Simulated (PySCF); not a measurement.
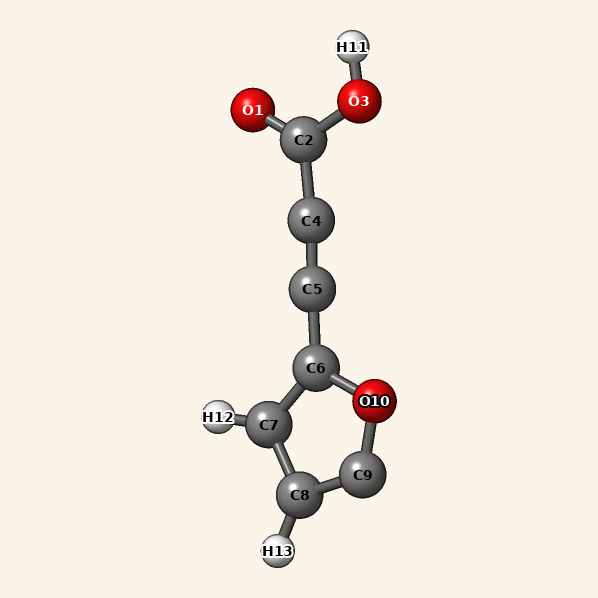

State: neutral, doublet. The geometry was computed by an optimisation with GFN2-xTB. No frequency run is at hand to confirm it as a minimum. Method: UKS B3LYP, pcH-1 on C H O, non-relativistic (PySCF 2.14.0). Fermi-contact and spin-dipolar terms alone, no spin-orbit part.

### Which nucleus has the largest dipolar (anisotropic) hyperfine coupling?

13C at C9: principal values −78.7, −52.5, 131.2 MHz.

List the isotropic and dipolar parts for the nuclei with the largest dipolar parts, one of each equivalent set.

```json
{"atom": "C9", "isotope": "13C", "a_iso (MHz)": "647.5", "dipolar part (MHz)": "−78.7, −52.5, 131.2"}
{"atom": "C8", "isotope": "13C", "a_iso (MHz)": "75.0", "dipolar part (MHz)": "−20.8, −5.3, 26.1"}
{"atom": "C6", "isotope": "13C", "a_iso (MHz)": "54.7", "dipolar part (MHz)": "−12.2, −1.1, 13.4"}
{"atom": "H13", "isotope": "1H", "a_iso (MHz)": "7.2", "dipolar part (MHz)": "−7.7, −5.2, 12.9"}
{"atom": "O10", "isotope": "17O", "a_iso (MHz)": "−131.4", "dipolar part (MHz)": "−12.4, 4.8, 7.6"}
{"atom": "C7", "isotope": "13C", "a_iso (MHz)": "28.7", "dipolar part (MHz)": "−4.8, −1.5, 6.3"}
{"atom": "H12", "isotope": "1H", "a_iso (MHz)": "8.9", "dipolar part (MHz)": "−3.3, −2.4, 5.7"}
{"atom": "C4", "isotope": "13C", "a_iso (MHz)": "0.5", "dipolar part (MHz)": "−5.3, 0.4, 4.9"}
```

Run time: the PySCF run behind this (13 atoms in its input) took 98 s on one thread of Arm Neoverse V1, with a peak memory of 1 GiB. The host was shared, so the time is rough.
